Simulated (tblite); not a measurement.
Run report: C₆H₁₁OPSi, geometry relaxation (part 1 of 4)

- system: C₆H₁₁OPSi, SMILES CP(C[SiH3])c1ccco1
- method: GFN2-xTB geometry optimisation, gas phase (tblite 0.8.0)

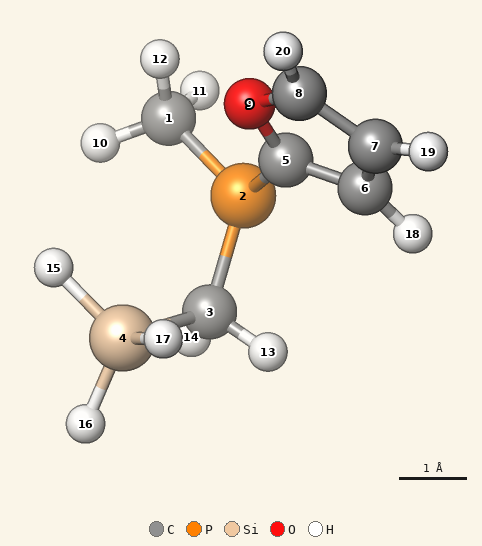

Figure 1. The structure as given in the input (ball-and-stick view, seen at a tilt; atoms are numbered from 1 in the order of the input). Bond lengths as drawn: C–C 1.38 to 1.40 Å, C–H 1.07 to 1.12 Å, C–O 1.30 to 1.32 Å, C–P 1.82 to 1.83 Å, C–Si 1.87 Å and H–Si 1.46 to 1.49 Å.

The input:
```
{"job": {"kind": "relax", "xc": "GFN2-xTB", "basis": "xTB"}, "charge": 0, "multiplicity": 1}
C     -0.728600     2.451800    -0.602800
P     -0.340000     0.718000    -0.979400
C     -1.753800    -0.437700    -1.015600
Si    -2.331700    -0.946300     0.690500
C      1.104300     0.039000    -0.103500
C      1.881700    -1.001500    -0.565900
C      2.886700    -1.226400     0.351500
C      2.662800    -0.277500     1.362400
O      1.618500     0.431900     1.049800
H     -1.726900     2.640000    -0.151300
H     -0.551000     3.097200    -1.502100
H      0.011100     2.831100     0.152000
H     -1.399400    -1.383700    -1.482600
H     -2.594100    -0.103000    -1.644900
H     -2.415600     0.284300     1.526400
H     -3.655100    -1.539700     0.516100
H     -1.359000    -1.891300     1.270800
H      1.768600    -1.573200    -1.475700
H      3.678500    -1.958800     0.342700
H      3.237700    -0.143500     2.258400
```

The first line tells a small driver script what to run in tblite; the rest is the geometry in Å.

Run as:
```bash
OMP_NUM_THREADS=1 python <driver script> task.json out
```

The program's output:
```
step      E/eV     max force
  0    -726.37059    3.779
  1    -726.79966    2.931
  2    -727.02826    1.739
  3    -727.16553    1.112
  4    -727.22025    0.793
  5    -727.27899    0.628
  6    -727.31941    0.681
  7    -727.37132    0.618
  8    -727.41970    0.608
  9    -727.46385    0.522
 10    -727.49781    0.400
 11    -727.51871    0.348
 12    -727.53125    0.246
 13    -727.54399    0.283
 14    -727.55677    0.344
 15    -727.57210    0.321
 16    -727.59082    0.325
 17    -727.61214    0.358
 18    -727.63276    0.402
 19    -727.64967    0.344
 20    -727.66257    0.219
 21    -727.67359    0.212
 22    -727.68323    0.217
 23    -727.69095    0.196
 24    -727.69687    0.170
 25    -727.70188    0.155
 26    -727.70629    0.172
 27    -727.71017    0.134
 28    -727.71366    0.122
 29    -727.71679    0.122
 30    -727.71953    0.142
 31    -727.72194    0.139
 32    -727.72409    0.133
 33    -727.72601    0.125
 34    -727.72773    0.095
 35    -727.72923    0.077
 36    -727.73051    0.088
 37    -727.73160    0.093
 38    -727.73254    0.072
 39    -727.73342    0.062
 40    -727.73433    0.068
 41    -727.73529    0.086
 42    -727.73614    0.074
 43    -727.73679    0.058
 44    -727.73734    0.063
 45    -727.73797    0.062
 46    -727.73875    0.083
 47    -727.73955    0.092
 48    -727.74022    0.065
 49    -727.74078    0.072
 50    -727.74136    0.069
 51    -727.74203    0.067
 52    -727.74273    0.067
 53    -727.74339    0.065
 54    -727.74407    0.055
 55    -727.74496    0.080
 56    -727.74621    0.090
 57    -727.74779    0.115
 58    -727.74937    0.114
 59    -727.75065    0.072
 60    -727.75167    0.088
 61    -727.75262    0.077
 62    -727.75358    0.077
 63    -727.75456    0.077
 64    -727.75563    0.074
 65    -727.75679    0.092
 66    -727.75789    0.093
 67    -727.75860    0.054
 68    -727.75894    0.040
 69    -727.75913    0.034
 70    -727.75929    0.044
 71    -727.75949    0.046
 72    -727.75969    0.032
 73    -727.75986    0.032
 74    -727.75999    0.024
 75    -727.76007    0.022
 76    -727.76013    0.017
 77    -727.76019    0.023
 78    -727.76027    0.020
 79    -727.76036    0.022
 80    -727.76046    0.023
 81    -727.76057    0.023
 82    -727.76070    0.027
 83    -727.76084    0.026
 84    -727.76096    0.026
 85    -727.76104    0.024
 86    -727.76114    0.021
 87    -727.76130    0.036
 88    -727.76155    0.045
 89    -727.76187    0.048
 90    -727.76220    0.048
 91    -727.76256    0.050
 92    -727.76304    0.049
 93    -727.76367    0.061
 94    -727.76441    0.069
 95    -727.76526    0.087
 96    -727.76628    0.082
 97    -727.76753    0.117
 98    -727.76443    0.330
 99    -727.76962    0.101
100    -727.77064    0.075
101    -727.76436    0.502
102    -727.77387    0.071
103    -727.77549    0.078
104    -727.76450    0.643
105    -727.77863    0.082
106    -727.78073    0.085
107    -727.77002    0.642
108    -727.78479    0.082
109    -727.78703    0.082
110    -727.78182    0.558
111    -727.79160    0.086
112    -727.79366    0.100
113    -727.79555    0.393
114    -727.80036    0.117
115    -727.80297    0.102
116    -727.81140    0.176
117    -727.81431    0.109
118    -727.81641    0.096
119    -727.81849    0.106
120    -727.82013    0.135
121    -727.82137    0.076
122    -727.82208    0.116
123    -727.82276    0.080
124    -727.82351    0.071
125    -727.82429    0.056
126    -727.82469    0.056
127    -727.82516    0.045
128    -727.82584    0.067
129    -727.82682    0.117
130    -727.82768    0.111
131    -727.82871    0.072
132    -727.82995    0.071
133    -727.83103    0.081
134    -727.83240    0.100
135    -727.83361    0.095
136    -727.83459    0.083
137    -727.83550    0.077
138    -727.83659    0.080
139    -727.83783    0.136
140    -727.83950    0.108
141    -727.84106    0.077
142    -727.84192    0.071
143    -727.84271    0.059
144    -727.84334    0.072
145    -727.84368    0.056
146    -727.84418    0.047
147    -727.84504    0.058
148    -727.84562    0.059
149    -727.84609    0.051
150    -727.84643    0.045
151    -727.84666    0.028
152    -727.84679    0.029
153    -727.84689    0.028
154    -727.84700    0.028
155    -727.84711    0.030
156    -727.84718    0.022
157    -727.84723    0.020
158    -727.84728    0.017
159    -727.84733    0.018
160    -727.84740    0.025
161    -727.84750    0.025
162    -727.84763    0.029
163    -727.84779    0.030
164    -727.84795    0.026
165    -727.84809    0.030
166    -727.84822    0.027
167    -727.84834    0.025
168    -727.84844    0.022
169    -727.84854    0.023
170    -727.84863    0.018
171    -727.84873    0.020
172    -727.84880    0.017
173    -727.84885    0.013
174    -727.84889    0.010
175    -727.84892    0.010
```

Trajectory as extended XYZ (Å, eV, eV/Å), 40 of the 176 frames kept, from step=0 to step=175:
```
20
Properties=species:S:1:pos:R:3:forces:R:3 step=0 energy=-726.37059
C    -0.7286    2.4518   -0.6028    0.1290   1.4140   1.7000
P    -0.3400    0.7180   -0.9794    1.7720  -0.2050  -3.3310
C    -1.7538   -0.4377   -1.0156   -0.4740  -1.0050   0.2740
Si   -2.3317   -0.9463    0.6905   -0.2390   0.2070   1.0410
C     1.1043    0.0390   -0.1035   -0.9370  -0.6460  -0.2070
C     1.8817   -1.0015   -0.5659   -0.4680  -0.6350  -1.3710
C     2.8867   -1.2264    0.3515    0.4850   0.7660   1.7620
C     2.6628   -0.2775    1.3624    1.5440  -2.1540  -1.1270
O     1.6185    0.4319    1.0498   -1.1980   2.0190   1.4520
H    -1.7269    2.6400   -0.1513    0.4260  -0.1900  -0.4750
H    -0.5510    3.0972   -1.5021   -0.4420  -0.8530   0.5670
H     0.0111    2.8311    0.1520   -0.4430  -0.3700  -0.4270
H    -1.3994   -1.3837   -1.4826    0.1530   0.7260  -0.0230
H    -2.5941   -0.1030   -1.6449    0.6520   0.3840   0.1690
H    -2.4156    0.2843    1.5264   -0.0280  -0.3660  -0.1260
H    -3.6551   -1.5397    0.5161   -0.0590  -0.0970   0.1410
H    -1.3590   -1.8913    1.2708   -0.1740   0.1490  -0.0530
H     1.7686   -1.5732   -1.4757   -0.2050   0.2980   0.1140
H     3.6785   -1.9588    0.3427   -0.2420   0.1820  -0.1020
H     3.2377   -0.1435    2.2584   -0.2540   0.3750   0.0220
20
Properties=species:S:1:pos:R:3:forces:R:3 step=4 energy=-727.22025
C    -0.7125    2.4632   -0.5515    0.2100  -0.6640  -0.1290
P    -0.2528    0.7237   -1.2084   -0.0230  -0.0180   0.2030
C    -1.7438   -0.4552   -0.9879    0.6410   0.4430  -0.1480
Si   -2.3463   -0.9394    0.7430    0.1070   0.0720  -0.2420
C     1.0611    0.0033   -0.0900   -0.0830   0.1020  -0.3200
C     1.8643   -1.0074   -0.5750   -0.0930  -0.1140   0.0560
C     2.8879   -1.2190    0.3730   -0.1710   0.1700   0.0860
C     2.6775   -0.2955    1.3519   -0.1930  -0.0080  -0.1610
O     1.5936    0.4610    1.0825   -0.2880  -0.1720  -0.3110
H    -1.7212    2.6218   -0.1713    0.0940  -0.3820  -0.0160
H    -0.5863    3.0499   -1.4601   -0.1140   0.1780   0.0200
H     0.0177    2.8218    0.1672    0.0390  -0.1910   0.1240
H    -1.3838   -1.3558   -1.4936    0.0310   0.0100  -0.0020
H    -2.5470   -0.0717   -1.6290    0.2240   0.1650   0.1900
H    -2.4212    0.2738    1.5335   -0.0890   0.1440   0.2590
H    -3.6606   -1.5479    0.5323   -0.0260  -0.0420   0.1430
H    -1.3703   -1.8846    1.2739   -0.0210  -0.0570   0.1410
H     1.7473   -1.5627   -1.4892   -0.1480   0.1600   0.0960
H     3.6696   -1.9503    0.3374    0.0050   0.0290  -0.0250
H     3.2214   -0.1183    2.2584   -0.1020   0.1730   0.0370
20
Properties=species:S:1:pos:R:3:forces:R:3 step=9 energy=-727.46385
C    -0.6626    2.3671   -0.5602   -0.0880   0.0320  -0.1170
P    -0.1731    0.7268   -1.2865   -0.1060   0.0450  -0.1460
C    -1.6183   -0.3938   -0.9894   -0.3510  -0.1180   0.1580
Si   -2.3068   -0.8901    0.7221   -0.0040  -0.0920   0.2880
C     1.0395   -0.0039   -0.1559    0.0980   0.0420   0.2640
C     1.8311   -1.0361   -0.5782    0.1020   0.0820  -0.1350
C     2.8470   -1.2077    0.3826   -0.0950  -0.1320  -0.1300
C     2.6023   -0.2720    1.3357   -0.2130   0.1990   0.1280
O     1.5026    0.4610    1.0300    0.3170  -0.0200  -0.0650
H    -1.6719    2.4398   -0.1810   -0.2520  -0.4010   0.2200
H    -0.6269    3.0544   -1.4027    0.1580   0.1550  -0.1020
H     0.0260    2.7179    0.1926    0.2650  -0.0750   0.1950
H    -1.3509   -1.3198   -1.4998    0.1050  -0.0860  -0.0900
H    -2.4402    0.0198   -1.5702   -0.0800   0.1980  -0.1800
H    -2.4519    0.2806    1.5977    0.0230  -0.0690  -0.0820
H    -3.6362   -1.5456    0.5804    0.3480   0.2330  -0.0880
H    -1.3972   -1.8829    1.3140   -0.0320   0.1350  -0.0170
H     1.6896   -1.5419   -1.5045    0.0650  -0.2630  -0.1850
H     3.6491   -1.9180    0.3331   -0.0390   0.0530   0.1330
H     3.1438   -0.0447    2.2372   -0.2220   0.0830  -0.0500
20
Properties=species:S:1:pos:R:3:forces:R:3 step=13 energy=-727.54399
C    -0.6576    2.3500   -0.5621    0.0280  -0.0290   0.1200
P    -0.1681    0.7244   -1.3145   -0.0490   0.0050  -0.0590
C    -1.6210   -0.3882   -0.9839   -0.0250   0.0270  -0.1130
Si   -2.2818   -0.8748    0.7430    0.1280   0.1090  -0.0740
C     1.0399    0.0003   -0.1756   -0.0060   0.0310  -0.2390
C     1.8303   -1.0350   -0.6037    0.0030  -0.0460  -0.0300
C     2.8193   -1.2103    0.3820    0.0710   0.0390   0.0640
C     2.5660   -0.2641    1.3303    0.0930  -0.0230  -0.0760
O     1.4968    0.4781    0.9999   -0.1050   0.0920  -0.1040
H    -1.6700    2.3076   -0.1576    0.1230   0.0230  -0.0090
H    -0.6199    3.0774   -1.3829   -0.0700  -0.0800   0.2620
H     0.0498    2.6553    0.2116   -0.1050  -0.0800  -0.0820
H    -1.3338   -1.3096   -1.5079   -0.1630   0.0660   0.0340
H    -2.4158    0.0757   -1.5738   -0.1140  -0.1100  -0.0280
H    -2.4582    0.2808    1.6142    0.0640   0.1160   0.0400
H    -3.5847   -1.5120    0.5790   -0.1270  -0.0090  -0.1160
H    -1.3992   -1.8685    1.3341    0.1940  -0.0260   0.0900
H     1.6843   -1.5708   -1.5244    0.1140  -0.0050   0.1340
H     3.6359   -1.9016    0.3573   -0.0230  -0.0760   0.1030
H     3.0826   -0.0039    2.2318   -0.0340  -0.0240   0.0820
20
Properties=species:S:1:pos:R:3:forces:R:3 step=18 energy=-727.63276
C    -0.6473    2.2796   -0.5221   -0.0050  -0.0420  -0.0450
P    -0.1813    0.7272   -1.4061    0.0800  -0.0480   0.0050
C    -1.6423   -0.3538   -1.0155    0.1060  -0.0220   0.0500
Si   -2.2109   -0.8280    0.7574   -0.1430  -0.0540  -0.0270
C     1.0602    0.0144   -0.2920    0.0980  -0.1000   0.1060
C     1.8529   -1.0481   -0.6310    0.1160  -0.0350   0.0220
C     2.8052   -1.1989    0.4008   -0.0720  -0.0020   0.0210
C     2.5236   -0.2175    1.3006   -0.1700   0.1250   0.0370
O     1.4715    0.5253    0.8938    0.0900  -0.0570  -0.0860
H    -1.6374    2.1443   -0.1073   -0.1440   0.1700   0.1520
H    -0.6508    3.0900   -1.2446   -0.1240   0.0930  -0.1000
H     0.0675    2.5354    0.2449    0.1440  -0.0670   0.2640
H    -1.3944   -1.2885   -1.5204   -0.0680  -0.1500  -0.0980
H    -2.4563    0.0947   -1.5963   -0.0400  -0.0670   0.1420
H    -2.4216    0.3309    1.6434    0.1370  -0.1110  -0.1350
H    -3.5353   -1.4479    0.5196    0.2100   0.0600   0.0940
H    -1.3163   -1.8269    1.3894   -0.1280   0.3230  -0.2020
H     1.7403   -1.6380   -1.5142    0.0700  -0.0850  -0.1210
H     3.5994   -1.9194    0.4493   -0.1010   0.0410   0.0500
H     2.9683    0.0360    2.2470   -0.0560   0.0260  -0.1290
20
Properties=species:S:1:pos:R:3:forces:R:3 step=22 energy=-727.68323
C    -0.6448    2.2532   -0.4933   -0.0510   0.0590   0.1050
P    -0.1793    0.7241   -1.4368   -0.1250   0.0690   0.0160
C    -1.6410   -0.3558   -1.0315    0.0040  -0.1250  -0.0850
Si   -2.1934   -0.8025    0.7434    0.0620   0.1190  -0.1080
C     1.0823    0.0038   -0.3454   -0.1140   0.0040  -0.0960
C     1.8818   -1.0662   -0.6472   -0.1010   0.0030  -0.0700
C     2.7923   -1.1933    0.4201   -0.0280  -0.0620  -0.0100
C     2.4896   -0.1883    1.2865    0.0580  -0.1310  -0.0100
O     1.4651    0.5477    0.8302   -0.0640  -0.0080   0.0100
H    -1.6340    2.1201   -0.0583    0.0550   0.0360   0.0530
H    -0.6884    3.0995   -1.1833    0.0850  -0.1030   0.0590
H     0.0829    2.4654    0.2899   -0.0700  -0.0160  -0.0950
H    -1.4447   -1.3037   -1.5414    0.0730  -0.0330  -0.0440
H    -2.4871    0.0802   -1.5767    0.1030   0.0870   0.0650
H    -2.3726    0.3425    1.6301    0.0330   0.1230  -0.0030
H    -3.4939   -1.4170    0.5055   -0.1630  -0.1160   0.0850
H    -1.2868   -1.7505    1.3776    0.1200  -0.0450  -0.0210
H     1.7910   -1.6814   -1.5204    0.0730   0.0090   0.0110
H     3.5657   -1.9266    0.5090    0.0440  -0.0200   0.0920
H     2.9103    0.0596    2.2388    0.0040   0.1490   0.0470
20
Properties=species:S:1:pos:R:3:forces:R:3 step=27 energy=-727.71017
C    -0.6536    2.2337   -0.4621    0.0290  -0.0740  -0.0100
P    -0.1952    0.7362   -1.4564    0.0240  -0.1090   0.0120
C    -1.6332   -0.3743   -1.0553   -0.0230   0.0700   0.0490
Si   -2.1772   -0.7774    0.7294   -0.0130  -0.1030   0.0580
C     1.0797   -0.0032   -0.3897   -0.0030  -0.0440   0.0230
C     1.8805   -1.0813   -0.6616    0.0330  -0.0110   0.0260
C     2.7719   -1.2022    0.4292   -0.0140   0.0140   0.0090
C     2.4599   -0.1842    1.2762   -0.0530   0.0300   0.0130
O     1.4438    0.5483    0.7907   -0.0230  -0.0340  -0.0300
H    -1.6290    2.0997   -0.0081   -0.0850   0.0200   0.0400
H    -0.6891    3.0886   -1.1323    0.0060   0.0700  -0.0290
H     0.0877    2.4168    0.3062    0.0760   0.0410   0.0740
H    -1.4490   -1.3200   -1.5741    0.0110   0.0770  -0.0370
H    -2.4783    0.1024   -1.5597   -0.0160  -0.0370  -0.1210
H    -2.3364    0.3805    1.6158    0.0140   0.0090  -0.1080
H    -3.4879   -1.4172    0.5310    0.0720   0.0310   0.1090
H    -1.2439   -1.7097    1.3608    0.0390   0.0010  -0.0380
H     1.8326   -1.7069   -1.5310   -0.0120   0.0310   0.0180
H     3.5472   -1.9311    0.5629   -0.0620   0.0150  -0.0210
H     2.8642    0.1121    2.2252    0.0010   0.0010  -0.0350
20
Properties=species:S:1:pos:R:3:forces:R:3 step=31 energy=-727.72194
C    -0.6568    2.2264   -0.4458    0.0380   0.0760   0.0170
P    -0.2044    0.7273   -1.4499   -0.0380   0.0870  -0.0020
C    -1.6452   -0.3781   -1.0598   -0.0230   0.0050  -0.0480
Si   -2.1729   -0.7870    0.7312    0.0770   0.0470  -0.0820
C     1.0756   -0.0165   -0.3973   -0.0690  -0.0160   0.0190
C     1.8838   -1.0907   -0.6605   -0.0330   0.0180  -0.0200
C     2.7647   -1.2035    0.4368   -0.0080   0.0130   0.0060
C     2.4429   -0.1818    1.2751    0.0190  -0.0060   0.0190
O     1.4280    0.5413    0.7805   -0.0150   0.0200   0.0290
H    -1.6376    2.1192    0.0179    0.1150  -0.0350  -0.0700
H    -0.6804    3.0860   -1.1176   -0.0190  -0.0430   0.0120
H     0.0952    2.4157    0.3165   -0.0290  -0.0350   0.0070
H    -1.4464   -1.3116   -1.5960   -0.0200   0.0140   0.0340
H    -2.4812    0.0972   -1.5828   -0.0250  -0.0340  -0.0070
H    -2.3155    0.4023    1.5768    0.0080  -0.0260  -0.0410
H    -3.4844   -1.4217    0.5734    0.0010  -0.0310   0.0810
H    -1.2085   -1.6999    1.3400    0.0260  -0.0180   0.0010
H     1.8508   -1.7100   -1.5329   -0.0260  -0.0300  -0.0160
H     3.5319   -1.9361    0.5794    0.0180  -0.0090  -0.0020
H     2.8554    0.1323    2.2121    0.0030   0.0040   0.0630
```

The GFN2-xTB geometry optimisation behind this (20 atoms in its input) needed 1.5 s of wall time on one thread of Intel Xeon 6975P-C, with a peak memory of 0.18 GiB. The host was shared with other jobs, which can slow a run.
